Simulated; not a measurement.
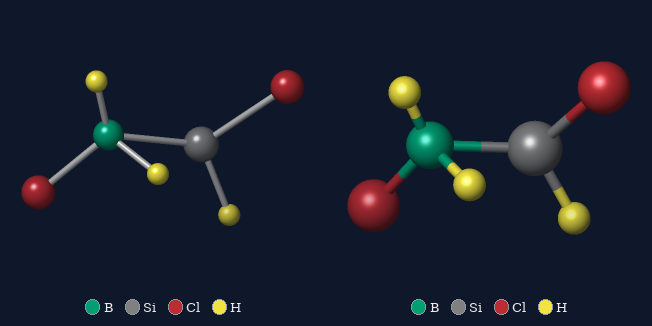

The picture comes from a calculation with the program.

Two views of one molecule.

Q: Which formula does it have?

A: BCl₂H₃Si, 7 atoms: 1 boron, 2 chlorine, 3 hydrogen and 1 silicon.

Q: Which point group does it belong to?

A: C1.

Run time: the run behind this (7 atoms in its input) took 28 s (wall time) on 2 threads of Intel Xeon Platinum 8488C. The host was shared with other jobs. The program was a development build.
